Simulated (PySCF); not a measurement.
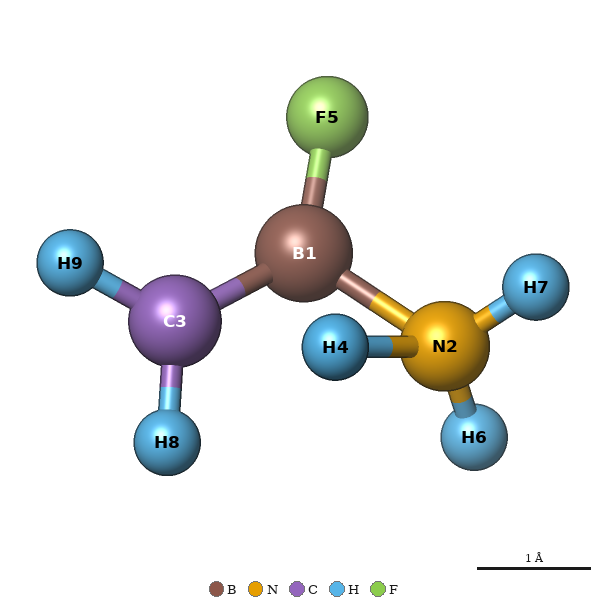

Orthographic view with a scale bar. Computed geometry: PBE0-D4/def2-TZVP saddle-point search.

Reconstruct the coordinates (Å) as seen: x to the right, y up, z towards the viewer, origin at the mean of the atomic positions.

```xyz
9
CH5BFN
B   -0.10   0.53  -0.44
N    1.16  -0.30  -0.04
C   -1.25  -0.08   0.22
H    0.18  -0.31   0.80
F    0.11   1.74  -0.96
H    1.42  -1.11  -0.59
H    1.97   0.23   0.25
H   -1.31  -1.16   0.36
H   -2.18   0.44   0.40
```

The run behind this (9 atoms in its input) took 58 s of wall time on 4 threads of virtual AMD Turin. The host was shared, so the time is rough.
